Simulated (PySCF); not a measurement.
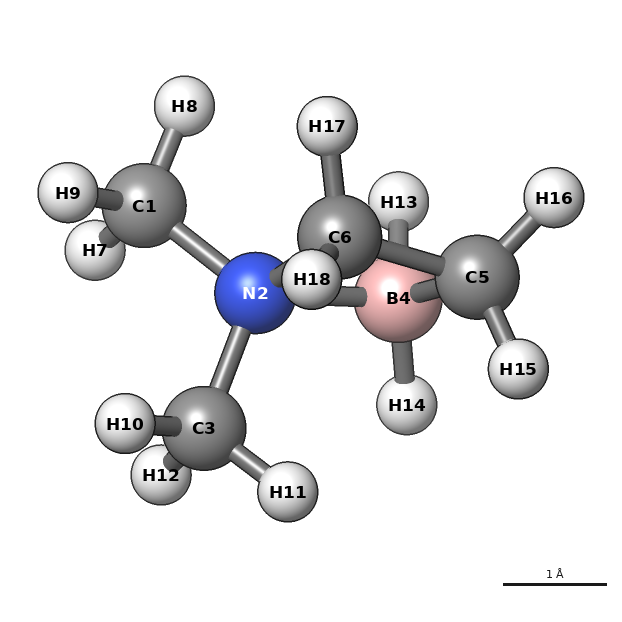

Atoms carry their numbers in the input. Computed geometry: GFN2-xTB optimisation. No frequency run is at hand to confirm it as a minimum.

Question: Describe the coordination of atom 3.

Answer: C3 has 4 neighbours (N2 at 1.45, H10 at 1.10, H11 at 1.09, H12 at 1.09 Å); the arrangement is tetrahedral.

Question: What is the geometry at C1?

Answer: C1 has 4 neighbours (N2 at 1.45, H7 at 1.09, H8 at 1.09, H9 at 1.10 Å); the arrangement is tetrahedral.

Question: How are the neighbours of atom 6 arranged?

Answer: C6 has 4 neighbours (N2 at 1.48, C5 at 1.52, H17 at 1.09, H18 at 1.10 Å); the arrangement is tetrahedral.

Question: Which bond is the longest?

Answer: N2–B4, 1.672 Å.

Question: What is the dihedral angle C6–N2–B4–C5?

Answer: 15° in size, that is syn (eclipsed).

The TDDFT CAM-B3LYP/def2-SVPD run behind this (18 atoms in its input) needed 79 s on one thread of Arm Neoverse V1, with a peak memory of 0.9 GiB. The host was shared with other jobs.
